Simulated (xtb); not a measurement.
**Energy and gradient calculation of C₃H₈AlO (charge −1)**

System: C₃H₈AlO, charge −1.
Method: GFN1-xTB (xtb 6.7.1).

A bond length was changed on purpose from its optimised value.

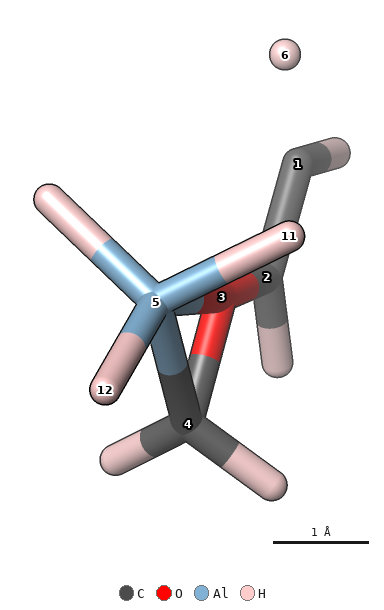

**Figure 1.** The structure as given in the input (stick view, seen at an oblique angle; atoms are numbered from 1 in the order of the input). Sticks mark near contacts. Bond lengths as drawn: Al–C 2.08 Å, Al–H 1.61 Å, Al–O 2.13 Å, C–C 1.33 Å, C–H 1.08 to 1.11 Å and C–O 1.33 to 1.45 Å.

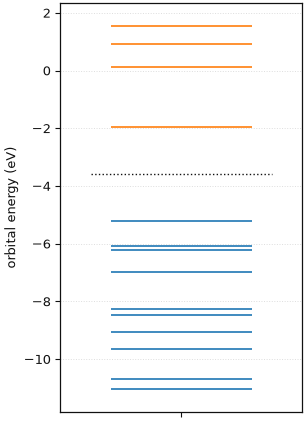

**Figure 2.** Orbital energies near the frontier; the dotted line parts filled from empty levels, and levels within 0.02 eV of each other stand side by side. Highest filled −5.20 eV, lowest empty −1.94 eV, 3.26 eV apart.

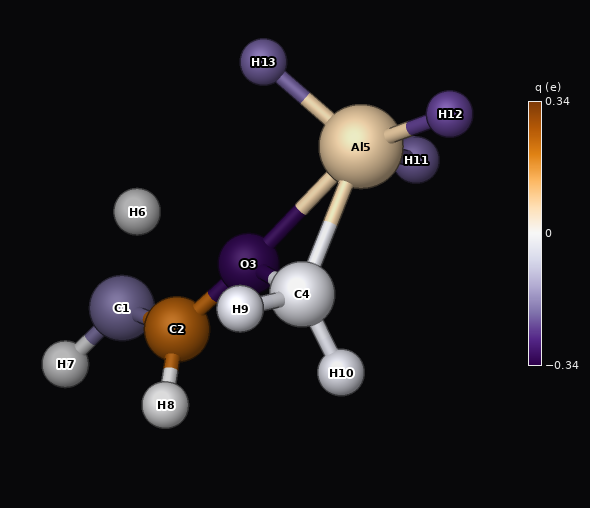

**Figure 3.** Mulliken charges, as the colour of each atom (ball-and-stick view, seen at a tilt; atoms are numbered from 1 in the order of the input). By element: C −0.20 to +0.25, O −0.32, Al +0.07 and H −0.25 to 0.00 e.

The input and output of the run follow.

The input (input.xyz)
```
13

C     -1.176721    -1.277399     1.679443
C      0.030779    -0.847119     1.326683
O      0.278029    -0.107669     0.251033
C      1.628939     0.332951    -0.020747
Al     0.398369     1.026401    -1.543187
H     -2.297340    -0.961490     0.907780
H     -1.320261    -1.881059     2.557813
H      0.905549    -1.101029     1.930633
H      1.979729     0.908701     0.855013
H      2.276119    -0.562149    -0.064307
H     -0.265461    -0.244599    -2.285587
H      1.363369     1.818911    -2.559257
H     -0.697541     2.020631    -0.898187
```

File .CHRG
```
-1
```

File .UHF
```
0
```

Command:
```bash
xtb input.xyz --json --gfn 1 --grad | tee xtb.out
```

The program's output
```
* xtb version 6.7.1
   ID    Z sym.   atoms
    1    6 C      1, 2, 4
    2    8 O      3
    3   13 Al     5
    4    1 H      6-13

           -------------------------------------------------
          |                Calculation Setup                |
           -------------------------------------------------

          program call               : xtb input.xyz --json --gfn 1 --grad
          coordinate file            : input.xyz
          omp threads                :                     1

           -------------------------------------------------
          |                 G F N 1 - x T B                 |
           -------------------------------------------------

      * Hamiltonian:
        H0-scaling (s, p, d)           1.850000    2.250000    2.000000
        zeta-weighting                 0.000000
      * Dispersion:
        s8                             2.400000
        a1                             0.630000
        a2                             5.000000
        s9                             0.000000
      * Repulsion:
        kExp                           1.500000
        rExp                           1.000000
      * Coulomb:
        alpha                          2.000000
        third order                    atomic
        anisotropic                    false
      * Halogen bond correction:
        rad-scale                      1.300000
        damping                        0.440000

          ...................................................
          :                      SETUP                      :
          :.................................................:
          :  # basis functions                  42          :
          :  # atomic orbitals                  41          :
          :  # shells                           27          :
          :  # electrons                        30          :
          :  # halogen bonds                     0          :
          :  max. iterations                   250          :
          :  Hamiltonian                  GFN1-xTB          :
          :  restarted?                      false          :
          :  GBSA solvation                  false          :
          :  PC potential                    false          :
          :  electronic temp.          300.0000000     K    :
          :  accuracy                    1.0000000          :
          :  -> integral cutoff          0.2500000E+02      :
          :  -> integral neglect         0.1000000E-07      :
          :  -> SCF convergence          0.1000000E-05 Eh   :
          :  -> wf. convergence          0.2000000E-04 e    :
          :  Broyden damping             0.4000000          :
          :  net charge                         -1          :
          :  unpaired electrons                  0          :
          ...................................................

 iter      E             dE          RMSdq      gap      omega  full diag
   1    -16.8004455 -0.168004E+02  0.762E+00    5.68       0.0  T
   2    -16.9225237 -0.122078E+00  0.447E+00    4.27       1.0  T
   3    -16.9244551 -0.193142E-02  0.151E+00    3.12       1.0  T
   4    -16.9283812 -0.392612E-02  0.219E-01    3.06       1.0  T
   5    -16.9287965 -0.415305E-03  0.574E-02    3.21       1.0  T
   6    -16.9288146 -0.180878E-04  0.126E-02    3.25       2.2  T
   7    -16.9288158 -0.120082E-05  0.352E-03    3.26       7.9  T
   8    -16.9288159 -0.559995E-07  0.886E-04    3.26      31.3  T
   9    -16.9288159 -0.337851E-08  0.128E-04    3.26     216.6  T
  10    -16.9288159 -0.278604E-10  0.339E-05    3.26     817.1  T

   *** convergence criteria satisfied after 10 iterations ***

         #    Occupation            Energy/Eh            Energy/eV
      -------------------------------------------------------------
         1        2.0000           -0.6396685             -17.4063
       ...           ...                  ...                  ...
         9        2.0000           -0.3330589              -9.0630
        10        2.0000           -0.3116799              -8.4812
        11        2.0000           -0.3040216              -8.2728
        12        2.0000           -0.2566516              -6.9838
        13        2.0000           -0.2283640              -6.2141
        14        2.0000           -0.2229451              -6.0666
        15        2.0000           -0.1912220              -5.2034 (HOMO)
        16                         -0.0714209              -1.9435 (LUMO)
        17                          0.0039786               0.1083
        18                          0.0333649               0.9079
        19                          0.0563930               1.5345
        20                          0.0801775               2.1817
       ...                                ...                  ...
        41                          1.2238374              33.3023
      -------------------------------------------------------------
                  HL-Gap            0.1198011 Eh            3.2600 eV
             Fermi-level           -0.1313214 Eh           -3.5734 eV

 SCC (total)                   0 d,  0 h,  0 min,  0.011 sec
 SCC setup                      ...        0 min,  0.000 sec (  0.723%)
 Dispersion                     ...        0 min,  0.000 sec (  0.389%)
 classical contributions        ...        0 min,  0.000 sec (  0.208%)
 integral evaluation            ...        0 min,  0.003 sec ( 24.804%)
 iterations                     ...        0 min,  0.003 sec ( 25.505%)
 molecular gradient             ...        0 min,  0.005 sec ( 47.088%)
 printout                       ...        0 min,  0.000 sec (  1.206%)

         :::::::::::::::::::::::::::::::::::::::::::::::::::::
         ::                     SUMMARY                     ::
         :::::::::::::::::::::::::::::::::::::::::::::::::::::
         :: total energy             -16.785659535342 Eh    ::
         :: gradient norm              0.126933584194 Eh/a0 ::
         :: HOMO-LUMO gap              3.259952884915 eV    ::
         ::.................................................::
         :: SCC energy               -16.928815880328 Eh    ::
         :: -> electrostatic           0.130055725145 Eh    ::
         :: repulsion energy           0.147299892150 Eh    ::
         :: dispersion energy         -0.004143547163 Eh    ::
         :: halogen bond corr.         0.000000000000 Eh    ::
         :: add. restraining           0.000000000000 Eh    ::
         :: total charge              -1.000000000000 e     ::
         :::::::::::::::::::::::::::::::::::::::::::::::::::::

           -------------------------------------------------
          |                Property Printout                |
           -------------------------------------------------

    * Orbital Energies and Occupations

         #    Occupation            Energy/Eh            Energy/eV
      -------------------------------------------------------------
         1        2.0000           -0.6396685             -17.4063
       ...           ...                  ...                  ...
         3        2.0000           -0.4760164             -12.9531
         4        2.0000           -0.4702765             -12.7969
         5        2.0000           -0.4242096             -11.5433
         6        2.0000           -0.4052993             -11.0288
         7        2.0000           -0.3928474             -10.6899
         8        2.0000           -0.3540805              -9.6350
         9        2.0000           -0.3330589              -9.0630
        10        2.0000           -0.3116799              -8.4812
        11        2.0000           -0.3040216              -8.2728
        12        2.0000           -0.2566516              -6.9838
        13        2.0000           -0.2283640              -6.2141
        14        2.0000           -0.2229451              -6.0666
        15        2.0000           -0.1912220              -5.2034 (HOMO)
        16                         -0.0714209              -1.9435 (LUMO)
        17                          0.0039786               0.1083
        18                          0.0333649               0.9079
        19                          0.0563930               1.5345
        20                          0.0801775               2.1817
        21                          0.0891513               2.4259
        22                          0.0976558               2.6573
        23                          0.1250446               3.4026
        24                          0.1442433               3.9251
        25                          0.1466949               3.9918
        26                          0.1636143               4.4522
       ...                                ...                  ...
        41                          1.2238374              33.3023
      -------------------------------------------------------------
                  HL-Gap            0.1198011 Eh            3.2600 eV
             Fermi-level           -0.1313214 Eh           -3.5734 eV

  Mulliken/CM5 charges         n(s)   n(p)   n(d)
     1C    -0.19512 -0.26875   1.056  3.139  0.000
     2C     0.24582  0.21832   1.007  2.747  0.000
     3O    -0.32281 -0.41757   1.649  4.674  0.000
     4C    -0.03050 -0.08228   1.029  3.002  0.000
     5Al    0.07336 -0.15813   1.199  1.415  0.312
     6H    -0.00109  0.02525   1.001  0.000  0.000
     7H    -0.00442  0.04954   1.004  0.000  0.000
     8H    -0.00709  0.05701   1.007  0.000  0.000
     9H    -0.04034  0.02037   1.040  0.000  0.000
    10H    -0.04026  0.02046   1.040  0.000  0.000
    11H    -0.21661 -0.14488   1.217  0.000  0.000
    12H    -0.24520 -0.17534   1.245  0.000  0.000
    13H    -0.21574 -0.14400   1.216  0.000  0.000

Wiberg/Mayer (AO) data.
largest (>0.10) Wiberg bond orders for each atom

 ---------------------------------------------------------------------------
     #   Z sym  total        # sym  WBO       # sym  WBO       # sym  WBO
 ---------------------------------------------------------------------------
     1   6 C    3.936 --     2 C    1.824     7 H    0.989     6 H    0.949
                             3 O    0.136
     2   6 C    3.937 --     1 C    1.824     3 O    1.116     8 H    0.950
     3   8 O    2.387 --     2 C    1.116     4 C    0.816     5 Al   0.277
                             1 C    0.136
     4   6 C    3.487 --     9 H    0.968    10 H    0.967     3 O    0.816
                             5 Al   0.611
     5  13 Al   3.506 --    13 H    0.861    11 H    0.860    12 H    0.828
                             4 C    0.611     3 O    0.277
     6   1 H    1.000 --     1 C    0.949
     7   1 H    1.016 --     1 C    0.989
     8   1 H    1.020 --     2 C    0.950
     9   1 H    1.010 --     4 C    0.968
    10   1 H    1.009 --     4 C    0.967
    11   1 H    0.956 --     5 Al   0.860
    12   1 H    0.944 --     5 Al   0.828
    13   1 H    0.956 --     5 Al   0.861
 ---------------------------------------------------------------------------

Topologies differ in total number of bonds
Writing topology from bond orders to xtbtopo.mol

 dipole moment from electron density (au)
     X       Y       Z
  -0.1364  -1.8106   2.8887  total (Debye):    8.672

           -------------------------------------------------
          | TOTAL ENERGY              -16.785659535342 Eh   |
          | GRADIENT NORM               0.126933584194 Eh/α |
          | HOMO-LUMO GAP               3.259952884915 eV   |
           -------------------------------------------------

------------------------------------------------------------------------
------------------------------------------------------------------------
 total:
 *  cpu-time:     0 d,  0 h,  0 min,  0.017 sec
 * ratio c/w:     1.000 speedup
 SCF:
 *  cpu-time:     0 d,  0 h,  0 min,  0.011 sec
 * ratio c/w:     1.000 speedup
```

Standard error
```
normal termination of xtb
```

Key numbers

```json
{"quantity": "outcome", "value": "converged"}
{"quantity": "electrons treated", "value": "30"}
{"quantity": "total energy", "value": "−16.785660 hartree"}
{"quantity": "dispersion energy", "value": "−0.004144 hartree"}
{"quantity": "basis functions", "value": "42"}
{"quantity": "largest force", "value": "4.652 eV/Å"}
{"quantity": "HOMO", "value": "−5.20 eV"}
{"quantity": "LUMO", "value": "−1.94 eV"}
{"quantity": "hardware", "value": "1 thread of Intel Xeon @ 2.90GHz (Ice Lake), 16 GiB of memory available, shared host"}
{"quantity": "peak memory", "value": "0.07 GiB"}
```
